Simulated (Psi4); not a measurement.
Single-point calculation of CH7NSn

CH7NSn, SMILES C[NH][SnH3], computed with wB97X-D/def2-SVP, RKS, core potentials def2 (Psi4 1.11).

The geometry comes from this level: PBE0-D4/def2-TZVP.

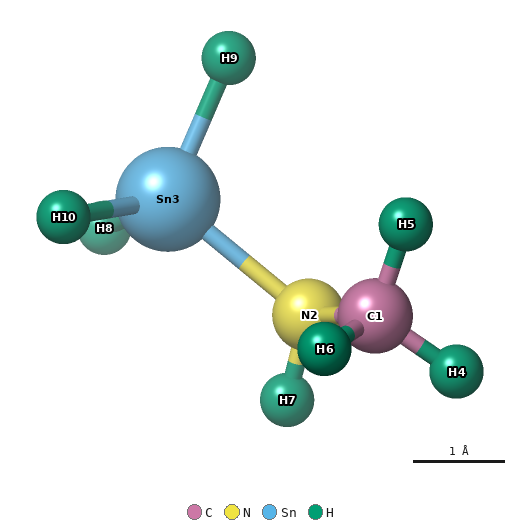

**Figure 1.** The input geometry (ball-and-stick view, seen at a tilt; atoms are numbered from 1 in the order of the input). Sticks mark near contacts. Bond lengths as drawn: C–H 1.09 to 1.10 Å, C–N 1.45 Å, H–N 1.01 Å, H–Sn 1.70 to 1.72 Å and N–Sn 2.03 Å.

**Input file (ch7nsn.in)**
```
memory 1600 MB

molecule mol {
  0 1
  C     -0.898400     0.758000    -0.879200
  N     -0.343000    -0.532900    -0.516500
  Sn     0.897300    -0.629400     1.085100
  H     -1.664200     0.637600    -1.652700
  H     -1.396800     1.201100    -0.011700
  H     -0.168200     1.494600    -1.247500
  H      0.037300    -1.004000    -1.326200
  H      1.451700    -2.239000     1.169900
  H     -0.052600    -0.195500     2.433700
  H      2.220200     0.458400     0.948000
  units angstrom
  symmetry c1
}

set {
  basis def2-SVP
  scf_type df
  guess sapgau
}

energy("wb97x-d")
```

Hardware: 1 thread of Intel Xeon @ 2.90GHz (Ice Lake), 64 GiB of memory available, shared host.

Launch command:
```bash
psi4 ch7nsn.in ch7nsn.out -n 1
```

**Output**
```
Psi4 1.11 release

   => Loading Basis Set <=

    Name: DEF2-SVP
    Role: ORBITAL
    Keyword: BASIS

    !!!  WARNING: ECP capability is in beta. Please check occupations closely.  !!!

   => WB97X-D: Empirical Dispersion <=

    Chai and Head-Gordon Dispersion Correction

        s6 =       1.000000

         ---------------------------------------------------------
                                   SCF
                              RKS Reference
                        1 Threads,   1525 MiB Core
         ---------------------------------------------------------

  ==> Geometry <==

    Molecular point group: c1
    Full point group: C1

    Geometry (in Angstrom), charge = 0, multiplicity = 1:

       Center              X                  Y                   Z               Mass
    ------------   -----------------  -----------------  -----------------  -----------------
         C           -1.502709001194     1.238365426321    -1.615593873954    12.000000000000
         N           -0.947309001194    -0.052534573679    -1.252893873954    14.003074004430
         SN           0.292990998806    -0.149034573679     0.348706126046   119.902201630000
         H           -2.268509001194     1.117965426321    -2.389093873954     1.007825032230
         H           -2.001109001194     1.681465426321    -0.748093873954     1.007825032230
         H           -0.772509001194     1.974965426321    -1.983893873954     1.007825032230
         H           -0.567009001194    -0.523634573679    -2.062593873954     1.007825032230
         H            0.847390998806    -1.758634573679     0.433506126046     1.007825032230
         H           -0.656909001194     0.284865426321     1.697306126046     1.007825032230
         H            1.615890998806     0.938765426321     0.211606126046     1.007825032230

  Running in c1 symmetry.

  Rotational constants: A =      0.80890  B =      0.10031  C =      0.09519 [cm^-1]
  Rotational constants: A =  24250.06463  B =   3007.33491  C =   2853.67145 [MHz]
  Nuclear repulsion =  142.870733366301579

  Charge       = 0
  Multiplicity = 1
  Electrons    = 42
  Nalpha       = 21
  Nbeta        = 21

  ==> Algorithm <==

  SCF Algorithm Type is DF.
  DIIS enabled.
  MOM disabled.
  Fractional occupation disabled.
  Guess Type is SAPGAU.
  Energy threshold   = 1.00e-06
  Density threshold  = 1.00e-06
  Integral threshold = 1.00e-12

  ==> Primary Basis <==

  Basis Set: DEF2-SVP
    Blend: DEF2-SVP
    Number of shells: 43
    Number of basis functions: 89
    Number of Cartesian functions: 93
    Spherical Harmonics?: true
    Max angular momentum: 2

  Core potential: DEF2-SVP
    Number of shells: 4
    Number of ECP primitives: 18
    Number of ECP core electrons: 28
    Max angular momentum: 3

  ==> DFT Potential <==

   => LibXC <=

    Version 7.1.2

   => Composite Functional: WB97X-D <=

    wB97X-D Hyb-GGA Exchange-Correlation Functional

    Deriv               =              1
    GGA                 =           TRUE
    Meta                =          FALSE

    Exchange Hybrid     =           TRUE
    MP2 Hybrid          =          FALSE

   => Exchange-Correlation Functionals <=

    1.0000   wB97X-D range-separated functional

   => Exact (HF) Exchange <=

    0.7780            HF,LR [omega = 0.2000]
    0.2220               HF

   => LibXC Density Thresholds  <==

    XC_HYB_GGA_XC_WB97X_D:  1.00E-14

   => Molecular Quadrature <=

    Radial Scheme          =       TREUTLER
    Pruning Scheme         =           NONE
    Nuclear Scheme         =       TREUTLER

    Blocking Scheme        =         OCTREE
    BS radius alpha        =              1
    Pruning alpha          =              1
    Radial Points          =             75
    Spherical Points       =            302
    Total Points           =         216053
    Total Blocks           =           1663
    Max Points             =            256
    Max Functions          =             89
    Weights Tolerance      =       1.00E-15

   => Loading Basis Set <=

    Name: (DEF2-SVP AUX)
    Role: JKFIT
    Keyword: DF_BASIS_SCF

   => Loading Basis Set <=

    Name: SAP_HELFEM_LARGE
    Role: ORBITAL
    Keyword: SAPGAU_BASIS

  ==> Integral Setup <==

  DFHelper Memory: AOs need 0.091 GiB; user supplied 0.669 GiB.
  SCF_SUBTYPE=INCORE selected. In-core MEM_DF algorithm will be used.
  Using in-core AOs.

  ==> MemDFJK: Density-Fitted J/K Matrices <==

    J tasked:                   Yes
    K tasked:                   Yes
    wK tasked:                  Yes
    Omega:                2.000E-01
    Memory [MiB]:               684
    Algorithm:                 Core
    Schwarz Cutoff:           1E-12
    Mask sparsity (%):       1.1362
    Fitting Condition:        1E-10

   => Auxiliary Basis Set <=

  Basis Set: (DEF2-SVP AUX)
    Blend: DEF2-UNIVERSAL-JKFIT
    Number of shells: 138
    Number of basis functions: 496
    Number of Cartesian functions: 631
    Spherical Harmonics?: true
    Max angular momentum: 5

  Cached 100.0% of DFT collocation blocks in 0.449 [GiB].

  Minimum eigenvalue in the overlap matrix is 7.8513866323E-03.
  Reciprocal condition number of the overlap matrix is 1.4102289823E-03.
    Using symmetric orthogonalization.

  ==> Pre-Iterations <==

   -------------------------------------------------------
    Irrep   Nso     Nmo     Nalpha   Nbeta   Ndocc  Nsocc
   -------------------------------------------------------
     A         89      89      21      21      21       0
   -------------------------------------------------------
    Total      89      89      21      21      21       0
   -------------------------------------------------------

  ==> Iterations <==

                           Total Energy        Delta E     RMS |[F,P]|

   @DF-RKS iter   1:   -25.62308372144374   -2.56231e+01   9.10729e-02 ADIIS/DIIS
   @DF-RKS iter   2:  -212.15040540682955   -1.86527e+02   1.58787e-01 ADIIS
   @DF-RKS iter   3:  -287.45105677271977   -7.53007e+01   5.67630e-02 ADIIS/DIIS
   @DF-RKS iter   4:  -269.69506539815239    1.77560e+01   3.95465e-02 ADIIS/DIIS
   @DF-RKS iter   5:  -306.03197359207070   -3.63369e+01   2.14302e-02 ADIIS/DIIS
   @DF-RKS iter   6:  -311.01249049411280   -4.98052e+00   6.49786e-03 ADIIS/DIIS
   @DF-RKS iter   7:  -311.25345705653132   -2.40967e-01   2.79061e-03 ADIIS/DIIS
   @DF-RKS iter   8:  -311.29068959016814   -3.72325e-02   1.24956e-03 ADIIS/DIIS
   @DF-RKS iter   9:  -311.29761924091741   -6.92965e-03   7.29464e-04 ADIIS/DIIS
   @DF-RKS iter  10:  -311.30039107196723   -2.77183e-03   1.30722e-04 ADIIS/DIIS
   @DF-RKS iter  11:  -311.30047178176130   -8.07098e-05   3.92386e-05 DIIS
   @DF-RKS iter  12:  -311.30048386030671   -1.20785e-05   9.25305e-06 DIIS
   @DF-RKS iter  13:  -311.30048451467104   -6.54364e-07   2.48856e-06 DIIS
   @DF-RKS iter  14:  -311.30048459909534   -8.44243e-08   9.48390e-07 DIIS
  Energy and wave function converged.

  ==> Post-Iterations <==

   Electrons on quadrature grid:
      Ntotal   =   42.0000279782 ; deviation = 2.798e-05

    Orbital Energies [Eh]
    ---------------------

    Doubly Occupied:

       1A    -14.416347     2A    -10.314378     3A     -5.208370
       4A     -3.545600     5A     -3.545018     6A     -3.544251
       7A     -1.120862     8A     -1.116144     9A     -1.115135
      10A     -1.111319    11A     -1.111253    12A     -0.940670
      13A     -0.737191    14A     -0.609073    15A     -0.543609
      16A     -0.503533    17A     -0.481747    18A     -0.410722
      19A     -0.402524    20A     -0.393363    21A     -0.300912

    Virtual:

      22A      0.077653    23A      0.109168    24A      0.117850
      25A      0.128562    26A      0.169297    27A      0.194712
      28A      0.222120    29A      0.229737    30A      0.272918
      31A      0.287734    32A      0.298661    33A      0.333285
      34A      0.375870    35A      0.398223    36A      0.433268
      37A      0.518854    38A      0.535754    39A      0.562075
      40A      0.583058    41A      0.594754    42A      0.675210
      43A      0.718875    44A      0.757687    45A      0.762529
      46A      0.787132    47A      0.816959    48A      0.830383
      49A      0.856464    50A      0.921449    51A      0.956993
      52A      1.006130    53A      1.063805    54A      1.216369
      55A      1.303572    56A      1.417626    57A      1.460671
      58A      1.561041    59A      1.602097    60A      1.627364
      61A      1.630538    62A      1.665788    63A      1.721525
      64A      1.762808    65A      1.780318    66A      1.845214
      67A      1.875226    68A      1.899652    69A      1.915042
      70A      1.987614    71A      2.010722    72A      2.020431
      73A      2.070447    74A      2.199313    75A      2.315393
      76A      2.378994    77A      2.442268    78A      2.641645
      79A      2.684424    80A      2.744932    81A      2.763142
      82A      3.016159    83A      3.064494    84A      3.109745
      85A      3.407220    86A     15.115453    87A     15.196892
      88A     15.623953    89A     52.583741

    Final Occupation by Irrep:
              A
    DOCC [    21 ]
    NA   [    21 ]
    NB   [    21 ]

  @DF-RKS Final Energy:  -311.30048459909534

   => Energetics <=

    Nuclear Repulsion Energy =            142.8707333663015788
    One-Electron Energy =                -790.3955746616061333
    Two-Electron Energy =                 358.7654338678169097
    DFT Exchange-Correlation Energy =     -22.5376883171034130
    Empirical Dispersion Energy =          -0.0033888545042967
    VV10 Nonlocal Energy =                  0.0000000000000000
    Total Energy =                       -311.3004845990953413

Computation Completed

Properties will be evaluated at   0.000000,   0.000000,   0.000000 [a0]

Properties computed using the SCF density matrix

 Multipole Moments:

 ------------------------------------------------------------------------------------
     Multipole            Electronic (a.u.)      Nuclear  (a.u.)        Total (a.u.)
 ------------------------------------------------------------------------------------

 L = 1.  Multiply by 2.5417464519 to convert [e a0] to [Debye]
 Dipole X            :         24.7983683          -24.5747129            0.2236554
 Dipole Y            :        -14.0498635           14.1719026            0.1220392
 Dipole Z            :         29.3228461          -29.5431141           -0.2202679
 Magnitude           :                                                    0.3367985

 ------------------------------------------------------------------------------------

	total time  =         11 seconds =       0.18 minutes

    Psi4 run time: 0:00:10.75
```

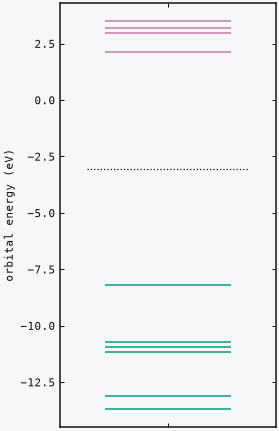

**Figure 2.** Orbital energies near the frontier; the dotted line parts filled from empty levels, and levels within 0.02 eV of each other stand side by side. Highest filled −8.19 eV, lowest empty 2.11 eV, 10.30 eV apart.

**Results in brief**

| quantity | value |
| --- | --- |
| outcome | converged |
| total energy | −311.300485 hartree |
| dispersion energy | −0.003389 hartree |
| basis functions | 89 |
| HOMO | −8.19 eV |
| LUMO | 2.11 eV |
| dipole moment | 0.86 D |
| wall time | 12 s |
| peak memory | 0.83 GiB |
